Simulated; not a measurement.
# CuCl (model cell, started as CsCl type): from the cell to its phonons, part 2 of 2

Wanted: phonon frequencies of CuCl (model cell, started as CsCl type) and what follows from them.

DFT PBEsol, scalar-relativistic, plane waves, PAW; PAW set soft_1.

So far. Step 3 (Relaxing to small forces for the phonons): The forces vanish by symmetry and the pressure is 0.001 GPa, within the tolerances set. The cell now holds 15.11 Å³/atom. The relaxed cell has a = 3.115 Å (conventional setting).

The structure was built from a prototype and need not be the compound's stable phase.

### Step 4. Linear response at the zone centre

The zone centre comes first: it holds the modes that light can see, as far as symmetry allows. No field response is asked, since the mesh shows no gap.

The input, input.yaml:

```yaml
crystal:
  lattice:
    - [3.1145249503, 0.0, 0.0]
    - [0.0, 3.1145249503, 0.0]
    - [0.0, 0.0, 3.1145249503]
  atoms:
    - { symbol: Cu, position: [0.0, 0.0, 0.0] }
    - { symbol: Cl, position: [0.5, 0.5, 0.5] }
kpoints:
  mp_grid: { grid: [16, 16, 16] }
hamiltonian:
  xc: pbesol
  pseudopotentials: { kind: paw, paw: { folder: soft_1 }, xc_functional: pbe }
scf:
  occupations: { method: methfessel_paxton, width: 0.2 }
output:
  eigenvalues: true
phonons:
  method: dfpt
```

Started as:

```sh
$ dft run input.yaml --threads 4 --pin off --max-ram 10240MiB --backend cpu --events-out ev --progress --plain --runs-dir out
```

Numbers of over 12 decimals in the logs are rounded to 6 here.

The program printed:

```text
[...]
Crystal: 2 atoms, lattice volume = 30.212 Å³
Basis set: ecut = 420 eV, 619 PW (Γ), exchange–correlation on 48×48×48 points (8 copies of the dense FFT grid, shifted against one another)
Bands: 17, of which v1, the nominal top of the filled ones, is band 13 counted from 1 (12 counted from 0)
Symmetry: 48 space group operations
k-points: 405 of 4096 (irreducible under 8 space group operations, time reversal used)
[...]
SCF iter   1: F=—  HF=-7650.209945 eV  |F-HF|=—  |Δ(HF+E_count)|=         —  Δρ=1.08e-1  dr2=2.93e0  ethr=3.10e-3  ⟨swp⟩=5.3  Hψ=32525  notcnv=0
[...]
SCF iter  11: F=-7649.478578 eV  HF=-7649.478578 eV  |F-HF|=9.09e-13  |Δ(HF+E_count)|=  3.64e-12  S|Δr|=    0.00e0  Δρ=3.23e-8  dr2=3.51e-13  ethr=1.00e-12  ⟨swp⟩=5.8  Hψ=29149  notcnv=0
SCF 1 converged in 11 iterations: F = -7649.478578 eV  dr2 = 3.51e-13
[...]
DFPT response loops at Γ: preconditioner auto → Kerker (q_TF=auto, 2.661 Å⁻¹) (partly filled bands, converged f_vac=0.000); β = 1.00, the filter's whole step (`scf.mixing.beta` (0.50) is not read by the response loops under this deck's `scf.mixing.preconditioner`; to damp them name `kerker` or `kerker_dos`, under which they read `scf.mixing.beta`, and type it under 1.00, their step now; both keys bind the ground state too); Broyden in place of MSR1
SCF converged after 11 iterations
[...]
Free energy (F): -7649.478578 eV
[...]
Internal energy: -7649.486757 eV  (E = F + TS)
E sigma→0 (E₀):  -7649.480623 eV
Entropy (-TS):   0.008179 eV (4.090 meV/atom)
Fermi energy:    10.454871 eV
Step filling:    the computed levels leave a gap of 0.0000 eV = 0.0 smearing widths at the electron count; against every level under it full and every level over it empty, smearing changes F+E_penalty+E_count by +3.723 meV and its σ→0 estimate by +1.678 meV
[...]
--- Band table (eV; the first three rows and the last of 405) ---
  k-point 0: bands = [... 9 lower, 8.3932, 9.3585, 9.3585, 9.3585, 10.4143, 18.0497, 18.0497, 24.4468]
  k-point 1: bands = [... 9 lower, 8.5301, 9.3606, 9.3983, 9.3983, 10.6961, 18.0673, 18.1635, 23.9283]
  k-point 2: bands = [... 9 lower, 8.7015, 9.3668, 9.5106, 9.5106, 11.2947, 18.1184, 18.4422, 22.9981]
  k-point 404: bands = [... 9 lower, 9.6339, 10.3570, 10.3570, 10.3570, 13.2195, 13.2195, 13.2195, 16.2056]
--- Phonons (Γ-DFPT): 2 representative perturbations + reference, on 405 of 4096 k-points (Σ response iterations 6) ---
  k mesh reduced under 8 symmetry operations, with k and −k counted as one. Each operation leaves every solved perturbation unchanged. A smaller set is not used because it would not reduce the number of displacements times k-points to solve
  ASR residual: 3.482e-5 → 0.000e0 eV/Å²; symmetrization residual: 8.603e-7 eV/Å²
  ASR residual per site (eV/Å²): 3.48e-5 2.00e-5
  Γ frequencies (cm⁻¹): -82.45 -82.45 -82.45 0.00 0.00 0.00
  non-analytic LO–TO correction: not included (Born effective charges unavailable; polar crystals: no LO–TO splitting at Γ)
```

Elapsed: 16 s, on 4 threads of Arm Neoverse V1, shared host; peak memory 0.85 GiB.

Reading the cycles: dr2 is the Hartree energy of the density residual (eV), the measure of convergence; HF is the Harris–Foulkes estimate of the energy, which meets the free energy F at convergence.

Numbers from this step:

```yaml
sum_rule_residual_before_enforcement: 3.48e-5 eV/Å²
point_group: m-3m
highest_optical_mode_at_the_zone_centre_no_lo_to_term: -82.45 cm⁻¹
lowest_optical_zone_centre_mode: -82.45 cm⁻¹
```

Patterns of degenerate modes are one choice out of their space. Modes at Γ, with each element's share of the kinetic energy (negative means imaginary):

| mode | frequency (cm⁻¹) | symmetry | Cu % | Cl % |
| --- | --- | --- | --- | --- |
| 1 | -82.5 | T1u | 36 | 64 |
| 2 | -82.5 | T1u | 36 | 64 |
| 3 | -82.5 | T1u | 36 | 64 |
| 4 | 0.0 | acoustic | 64 | 36 |
| 5 | 0.0 | acoustic | 64 | 36 |
| 6 | 0.0 | acoustic | 64 | 36 |

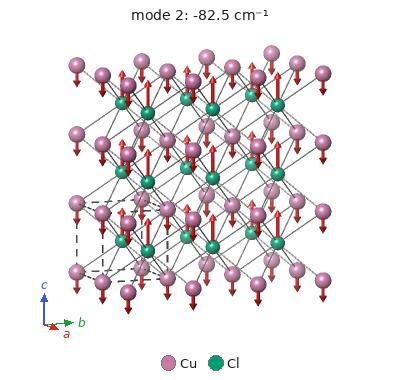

Displacement patterns of mode 2 at Γ; arrows are exaggerated. 2×3×3 cells are drawn. Some periodic images of atoms are drawn too.

Before it was imposed, the acoustic sum rule was missed by 3.5e-5 eV/Å². Small misses are needed for a sound result but don't prove that mesh and cutoff are converged. The lowest optical mode is imaginary, 82.5i cm⁻¹, so the energy falls along it.

### Step 5. The dispersion

Stability and thermal properties need the whole zone. Linear response on a 4×4×4 q mesh gives force constants as far as a supercell of that size would.

Changes to input.yaml since step 4:

```diff
@@ -19 +19,8 @@
   method: dfpt
+  qmesh: [4, 4, 4]
+  temperatures: { t_max: 1000, t_step: 50 }
+  qpath:
+    path:
+      - [[0.0, 0.0, 0.0], [0.0, 0.5, 0.0], [0.5, 0.5, 0.0], [0.0, 0.0, 0.0], [0.5, 0.5, 0.5], [0.0, 0.5, 0.0]]
+      - [[0.5, 0.5, 0.5], [0.5, 0.5, 0.0]]
+    npoints: 10
```

The program printed:

```text
[...]
Crystal: 2 atoms, lattice volume = 30.212 Å³
Basis set: ecut = 420 eV, 619 PW (Γ), exchange–correlation on 48×48×48 points (8 copies of the dense FFT grid, shifted against one another)
Bands: 17, of which v1, the nominal top of the filled ones, is band 13 counted from 1 (12 counted from 0)
Symmetry: 48 space group operations
k-points: 165 of 4096
[...]
SCF iter   1: F=—  HF=-7650.209944 eV  |F-HF|=—  |Δ(HF+E_count)|=         —  Δρ=1.08e-1  dr2=2.93e0  ethr=3.10e-3  ⟨swp⟩=5.3  Hψ=13221  notcnv=0
[...]
SCF iter  11: F=-7649.478578 eV  HF=-7649.478578 eV  |F-HF|=2.73e-12  |Δ(HF+E_count)|=  4.55e-12  S|Δr|=    0.00e0  Δρ=3.27e-8  dr2=3.60e-13  ethr=1.00e-12  ⟨swp⟩=5.8  Hψ=11827  notcnv=0
SCF 1 converged in 11 iterations: F = -7649.478578 eV  dr2 = 3.60e-13
[...]
SCF iter   6: F=-7649.478578 eV  HF=-7649.478578 eV  |F-HF|=5.46e-12  |Δ(HF+E_count)|=  7.28e-12  S|Δr|=    0.00e0  Δρ=1.31e-7  dr2=3.48e-12  ethr=1.00e-12  ⟨swp⟩=1.1  Hψ=6289  notcnv=0
SCF 2 converged in 6 iterations: F = -7649.478578 eV  dr2 = 3.48e-12
phonons: the bands overlap, so this run is a metal and interpolates without the dipole-dipole term. If the crystal is really an insulator or semiconductor, its LO-TO splitting is missing
NSCF: frozen V_eff on 165 k-points
WARN: eigensolver did not converge (k=134): 1 band(s) unlocked after 20 sweeps at ethr=1.14e-12 eV (storage-precision floor; scheduled 1.00e-12 eV) (lowest unlocked band 16, counted from 0; max residual 1.90e-6 eV among the unlocked bands, 1.90e-6 eV over every band; other slots of this pass that fall short are told together in one closing line; warning suppressed until the next SCF loop or pass starts)
[...]
DFPT response loops at q = (0, 0, 0) (fractional): preconditioner auto → Kerker (q_TF=auto, 2.661 Å⁻¹) (partly filled bands, converged f_vac=0.000); β = 1.00, the filter's whole step (`scf.mixing.beta` (0.50) is not read by the response loops under this deck's `scf.mixing.preconditioner`; to damp them name `kerker` or `kerker_dos`, under which they read `scf.mixing.beta`, and type it under 1.00, their step now; both keys bind the ground state too); Broyden in place of MSR1
[...]
SCF converged after 11 iterations
[...]
Free energy (F): -7649.478578 eV
[...]
Internal energy: -7649.486757 eV  (E = F + TS)
E sigma→0 (E₀):  -7649.480623 eV
Entropy (-TS):   0.008179 eV (4.090 meV/atom)
Fermi energy:    10.454871 eV
[...]
--- Band table (eV; the first three rows and the last of 165) ---
  k-point 0: bands = [... 9 lower, 8.3932, 9.3585, 9.3585, 9.3585, 10.4143, 18.0497, 18.0497, 24.4468]
  k-point 1: bands = [... 9 lower, 8.5301, 9.3606, 9.3983, 9.3983, 10.6961, 18.0673, 18.1635, 23.9283]
  k-point 2: bands = [... 9 lower, 8.7015, 9.3668, 9.5106, 9.5106, 11.2947, 18.1184, 18.4422, 22.9981]
  k-point 164: bands = [... 9 lower, 9.6339, 10.3570, 10.3570, 10.3570, 13.2195, 13.2195, 13.2195, 16.2056]
--- Phonons (Γ-DFPT): 2 representative perturbations + reference (Σ response iterations 6) ---
  ASR residual: 2.308e-5 → 0.000e0 eV/Å²; symmetrization residual: 1.816e-7 eV/Å²
  ASR residual per site (eV/Å²): 2.31e-5 2.27e-5
  Γ frequencies (cm⁻¹): -82.45 -82.45 -82.45 0.00 0.00 0.00
--- Phonons (arbitrary-q DFPT): 10 irreducible q on the 4×4×4 mesh ---
  q = [0.0000, 0.0000, 0.0000] (star 1, of the zone-centre solve; hermiticity 6.38e-7, symmetrization 3.03e-12): -82.45 -82.45 -82.45 -0.00 0.00 0.00
  q = [0.0000, 0.0000, 0.2500] (star 6, 4 solved perturbations in 4032 linear systems a pass and spin channel, the states on 1296 of 4096 k-point pairs; hermiticity 1.27e-6, symmetrization 1.03e-12): -124.48 -124.48 -42.81 -42.81 67.37 201.95
[...]
q = [0.0000, 0.2500, -0.5000] (star 12, 6 solved perturbations on 1296 of 4096 k-point pairs; hermiticity 6.55e-7, symmetrization 9.24e-14): -188.49 -59.57 -51.47 13.70 148.20 257.17
[...]
sum rule: each row above includes the acoustic sum rule's correction from the zone centre's row sums; it moved no ω² by more than (0.42 cm⁻¹)²
  mesh force constants: q→R imaginary residual 6.42e-19; ASR residual 2.308e-5 → 0.000e0 eV/Å²; symmetrization residual 1.776e-15 eV/Å²
  interpolated dispersion: 62 rows × 6 modes
  density of states and harmonic sums: on the 20×20×20 q-mesh, interpolated from the force constants of a 4×4×4 supercell (no non-analytic term)
  largest difference from the sums on the solved wave vectors: F 2.14e-2 eV, S 3.36e-5 and C_V 1.21e-5 eV/K
  zero-point energy: 0.024384 eV/cell   skipped modes (ω ≤ 0): 1000, of them read as no rigid motion or as one in doubt: 997 (3.469e0 modes/cell left out, lowest -209.31 cm⁻¹)   left out of the sums: 5.78e-1 of the cell's modes: C_V's classical limit lies that fraction below 3 k_B per atom; for a crystal, a wire or a layer, F and S can be off by more, and a phonons.interpolated_qmesh denser along its periods is the remedy for the sampling
```

Wall time 7.9 min (4 threads); peak memory 2.8 GiB.

This step gave:

```yaml
sum_rule_residual_before_enforcement: 2.31e-5 eV/Å²
lowest_frequency_on_the_path: -209.3 cm⁻¹
highest_frequency_on_the_path_or_at_a_solved_wavevector: 269.6 cm⁻¹
lowest_mode_on_the_q_mesh_acoustic_modes_at_gamma_apart: -209.3 cm⁻¹
```

Frequencies (cm⁻¹) solved at each irreducible wavevector; negative means imaginary. Frequencies by wavevector, by row:

| q in reciprocal lattice units | star | mode 1 | mode 2 | mode 3 | mode 4 | mode 5 | mode 6 |
| --- | --- | --- | --- | --- | --- | --- | --- |
| 0 0 0 | 1 | -82.5 | -82.5 | -82.5 | 0 | 0 | 0 |
| 0 0 0.25 | 6 | -124.5 | -124.5 | -42.8 | -42.8 | 67.4 | 201.9 |
| 0 0 -0.5 | 3 | -167.8 | -167.8 | -43.8 | -43.8 | 74.8 | 269.6 |
| 0 0.25 0.25 | 12 | -156.7 | -55.2 | -52 | 45 | 172.3 | 187.7 |
| 0 0.25 -0.5 | 12 | -188.5 | -59.6 | -51.5 | 13.7 | 148.2 | 257.2 |
| 0 -0.5 -0.5 | 3 | -209.3 | -69.9 | -59.6 | -59.6 | 240.7 | 240.7 |
| 0.25 0.25 0.25 | 8 | -51.2 | -51.2 | -25 | 140.7 | 140.7 | 172.1 |
| 0.25 0.25 -0.5 | 12 | -62.8 | -46.3 | -42 | 88.3 | 125.2 | 242.5 |
| 0.25 -0.5 -0.5 | 6 | -60.1 | -56.9 | -56.9 | -10.4 | 220.4 | 220.4 |
| -0.5 -0.5 -0.5 | 1 | -52.6 | -52.6 | -52.6 | 190.4 | 190.4 | 190.4 |

Interpolated from a 4×4×4 q mesh. The phonon branches at the labelled points (cm⁻¹):

| point | branch 1 | branch 2 | branch 3 | branch 4 | branch 5 | branch 6 |
| --- | --- | --- | --- | --- | --- | --- |
| Γ | -82 | -82 | -82 | 0 | 0 | 0 |
| X | -168 | -168 | -44 | -44 | 75 | 270 |
| M | -209 | -70 | -60 | -60 | 241 | 241 |
| Γ | -82 | -82 | -82 | 0 | 0 | 0 |
| R | -53 | -53 | -53 | 190 | 190 | 190 |
| X | -168 | -168 | -44 | -44 | 75 | 270 |
| jump to R | -53 | -53 | -53 | 190 | 190 | 190 |
| M | -209 | -70 | -60 | -60 | 241 | 241 |

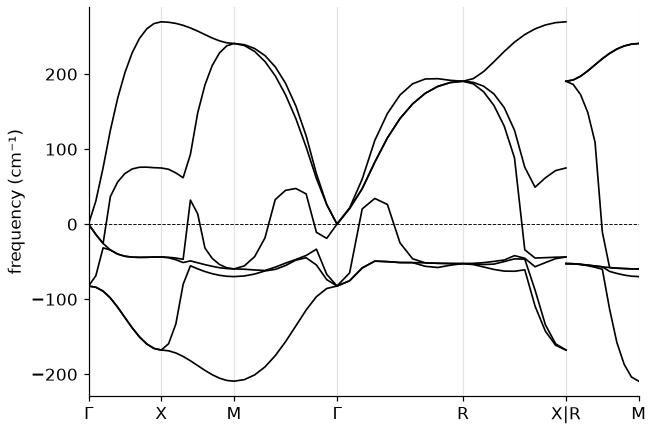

Phonon branches along the path.

The phonon density of states has structure finer than the step of the table below, so its rows give means over 25 cm⁻¹, whole bins alone (the curve runs from -208 to 272 cm⁻¹). Peaks (cm⁻¹: height): -52.5: 0.119, 237.5: 0.0204.

Tetrahedra on a 20×20×20 mesh, mean over bins of 5 cm-1. Interpolated from a 4×4×4 q mesh. The phonon density of states by wavenumber; means over each step:

| wavenumber (cm⁻¹) | phonon density of states (1/cm⁻¹/cell) |
| --- | --- |
| -175 | 0.00671 |
| -150 | 0.00858 |
| -125 | 0.00736 |
| -100 | 0.00693 |
| -75 | 0.0165 |
| -50 | 0.0770 |
| -25 | 0.00992 |
| 0 | 0.00607 |
| 25 | 0.00753 |
| 50 | 0.00830 |
| 75 | 0.00939 |
| 100 | 0.00509 |
| 125 | 0.00580 |
| 150 | 0.00705 |
| 175 | 0.00927 |
| 200 | 0.0136 |
| 225 | 0.0176 |
| 250 | 0.0134 |

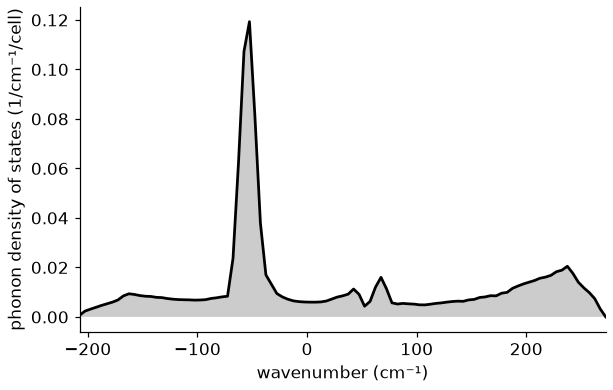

Phonon density of states against wavenumber.

The partial phonon density of states has structure finer than the step of the table below, so its rows give means over 50 cm⁻¹, whole bins alone (the curve runs from -219 to 287 cm⁻¹). Peaks (cm⁻¹: height): Cl -161.5: 0.00888, 105.7: 0.00695, 166.1: 0.0109, 232.9: 0.0197; Cu -53.3: 0.108.

Phonopy on the run's constants, 19x19x19 mesh, Gaussian sigma 3.6 cm-1. Interpolated from a 4×4×4 q mesh. Table of partial phonon density of states by wavenumber; means over each step; values in 1/cm⁻¹/cell:

| wavenumber (cm⁻¹) | Cl | Cu |
| --- | --- | --- |
| -150 | 0.00826 | 5.1e-5 |
| -100 | 0.00571 | 5.2e-4 |
| -50 | 0.00267 | 0.0472 |
| 0 | 7.5e-4 | 0.00354 |
| 50 | 0.00227 | 0.00822 |
| 100 | 0.00475 | 4.3e-4 |
| 150 | 0.00737 | 2.9e-5 |
| 200 | 0.0131 | 1.6e-5 |
| 250 | 0.0122 | 1.5e-5 |

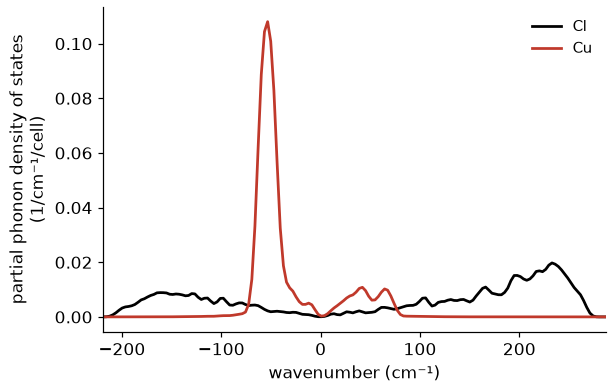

Partial phonon density of states, plotted against wavenumber.

Second derivatives of the energy by pair, one row for each kind of neighbour of each atom listed. Each entry sums the pair over the periodic images of the supercell that the q mesh stands for, and in a polar crystal it holds the long-range dipole part too. Force constants by pair, by row:

| atom | neighbour | distance (Å) | third of the trace (eV/Å²) | along the pair's line (eV/Å²) |
| --- | --- | --- | --- | --- |
| Cu1 | itself | 0 | -0.4328 | – |
| Cu1 | Cl | 2.697 | 0.0088 | 0.0129 |
| Cu1 | Cu | 3.115 | 0.0874 | -0.0867 |
| Cu1 | Cu | 4.405 | -0.0021 | -0.085 |
| Cu1 | Cl | 5.165 | 0.0156 | 0.0842 |
| Cu1 | Cu | 5.395 | -0.0482 | -0.1513 |
| Cu1 | Cu | 6.229 | 0.0026 | -0.0646 |
| Cu1 | Cl | 6.788 | 0.0037 | 0.0122 |
| Cu1 | Cu | 6.964 | -0.0019 | -0.0221 |
| Cl2 | itself | 0 | 2.481 | – |
| Cl2 | Cu | 2.697 | 0.0088 | 0.0129 |
| Cl2 | Cl | 3.115 | -0.4691 | -2.694 |
| Cl2 | Cl | 4.405 | 0.0085 | -0.0876 |
| Cl2 | Cu | 5.165 | 0.0156 | 0.0842 |
| Cl2 | Cl | 5.395 | 0.0302 | 0.0501 |
| Cl2 | Cl | 6.229 | -0.1745 | -0.3878 |
| Cl2 | Cu | 6.788 | 0.0037 | 0.0122 |
| Cl2 | Cl | 6.964 | -0.0067 | -0.0179 |

Symmetry leaves 10 wavevectors to solve. The lowest mode among them, the acoustic zeros apart, lies at q = (0, -0.5, -0.5) and is imaginary, 209.3i cm⁻¹, so the energy falls along it.

### Step 6. Isotope substitution, element Cl, natural mass 35.45 amu

An isotope changes the mass and not the force constants, so no new electronic calculation is needed; the shifts show which modes move this element.

The same force constants with the mass of Cl changed from 35.450 to 36.966 u (phonopy, no LO-TO term). Both lists are sorted by frequency; levels can cross, so a row need not hold one and the same mode. Modes under 3 cm⁻¹ are left out. Isotope shifts, by row:

| q | rank | natural mass (cm⁻¹) | changed mass (cm⁻¹) |
| --- | --- | --- | --- |
| 0 0 0 | 1 | -82.45 | -81.36 |
| 0 0 0 | 2 | -82.45 | -81.36 |
| 0 0 0 | 3 | -82.45 | -81.36 |
| 0 0 0.25 | 1 | -124.5 | -122 |
| 0 0 0.25 | 2 | -124.5 | -122 |
| 0 0 0.25 | 3 | -42.81 | -42.78 |
| 0 0 0.25 | 4 | -42.81 | -42.78 |
| 0 0 0.25 | 5 | 67.37 | 67.36 |
| 0 0 0.25 | 6 | 201.9 | 197.8 |
| 0 0 -0.5 | 1 | -167.8 | -164.3 |
| 0 0 -0.5 | 2 | -167.8 | -164.3 |
| 0 0 -0.5 | 3 | -43.79 | -43.79 |
| 0 0 -0.5 | 4 | -43.79 | -43.79 |
| 0 0 -0.5 | 5 | 74.79 | 74.79 |
| 0 0 -0.5 | 6 | 269.6 | 264 |
| 0 0.25 0.25 | 1 | -156.7 | -153.5 |
| 0 0.25 0.25 | 2 | -55.25 | -55.25 |
| 0 0.25 0.25 | 3 | -52.02 | -52.01 |
| 0 0.25 0.25 | 4 | 44.96 | 44.95 |
| 0 0.25 0.25 | 5 | 172.3 | 168.7 |
| 0 0.25 0.25 | 6 | 187.7 | 183.8 |

A mode of this element alone would shift by -2.07 %.

### Step 7. Isotope substitution, element Cu, natural mass 63.546 amu

The same for Cu, from 63.55 to 64.93 u.

A mode of this element alone would shift by -1.07 %.

### Step 8. Results

```
space group after relaxation (within 0.01 Å)            : Pm-3m
volume per atom                                         : 15.1 Å³
electronic character                                    : no gap on this mesh
highest optical mode at the zone centre (no LO-TO term) : -82.5 cm⁻¹
lowest optical zone-centre mode                         : -82.5 cm⁻¹
lowest mode on the q mesh (acoustic modes at Γ apart)   : -209 cm⁻¹
highest frequency on the path or at a solved wavevector : 270 cm⁻¹
imaginary modes on the 4×4×4 q mesh                     : yes
```

What this shows: Modes are clearly imaginary (beyond 10i cm⁻¹) at 10 of the 10 irreducible wavevectors, most at q = (0, -0.5, -0.5) (209.3i cm⁻¹), so this structure is not a minimum of the energy. The optical modes at Γ form one degenerate level at -82 cm⁻¹ (negative means imaginary). With no gap, or one that is small against the smearing, the frequencies hang on the k mesh and the smearing, most of all near Kohn anomalies. A semilocal functional can close a gap that the real compound would have, so the metallic treatment may be an artefact of the level. The PAW files were made for PBE and serve the other functionals too. A phonon run warned that its eigensolver left some bands unconverged in a pass. The starting cell was built on a prototype and not taken from a measurement, so the phase need not exist. These are harmonic frequencies at zero temperature: anharmonic shifts, linewidths and thermal expansion are left out.

[Logs are printed without paths, hosts, clocks, repeated set-up lines and the standing remarks that a program may print on its own settings, such as how far it seeks lower states.]

[Hosts, paths, dates, database ids (printed as entryN), source tags and the programs' standing remarks are cut or masked in the printed files.]
